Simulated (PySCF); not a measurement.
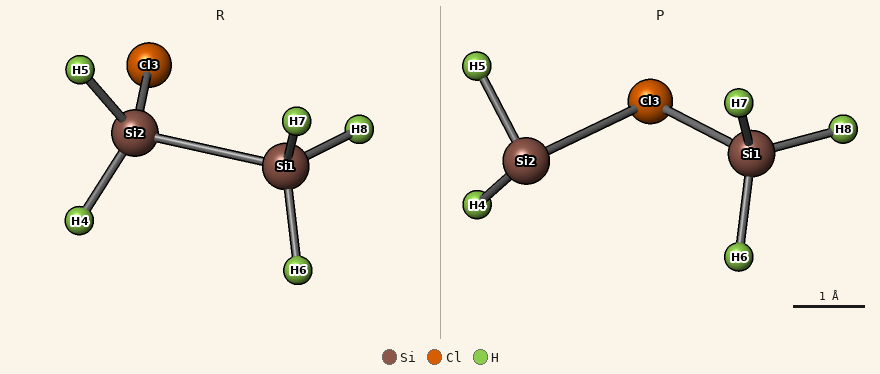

Reactant (R) and product (P) of one elementary step of Si2H5Cl. A ball-and-stick model, seen at a tilt.

Stationary points at PBE0-D4/def2-TZVP, single-point energies with CCSD(T)/CBS (def2-TZVPP where no basis is named; PySCF 2.14.0). The energies are electronic, without zero-point or thermal terms, and both ends are the relaxed geometries reached downhill from the saddle, with any fragments still in contact. CCSD(T)/CBS stands for a frozen-core estimate: MP2 correlation extrapolated from def2-TZVPP and def2-QZVPP, CCSD(T) minus MP2 from the smaller set.

Q: What is the transition state like, and how high is the barrier?

A: From R over the saddle to P, a bond forms: Si1–Cl3 (3.61 → 2.22 → 2.10 Å). A bond breaks: Si1–Si2 (2.35 → 2.66 → 3.19 Å). Bonds that stay but change much: Si2–Cl3 (2.06 → 2.35 → 2.48 Å). The saddle has one imaginary mode, 211i cm⁻¹. The end R keeps a soft imaginary mode of 103i cm⁻¹, so it isn't quite a minimum. With CCSD(T)/CBS the barrier is 2.21 eV from R and 0.18 eV from P, and P lies 2.02 eV above R.

The saddle point in the same view, with dashed sticks for the bonds that form or break:

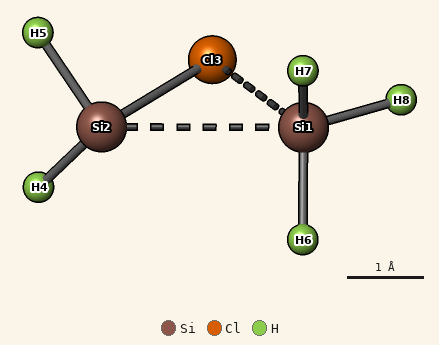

Cost: 3 of the runs behind this (PBE0-D4/def2-TZVP vibrational analysis; inputs of 8 atoms) took 3.5 min of wall time each, on 4 threads of Arm Neoverse N1. The hosts were shared with other jobs.
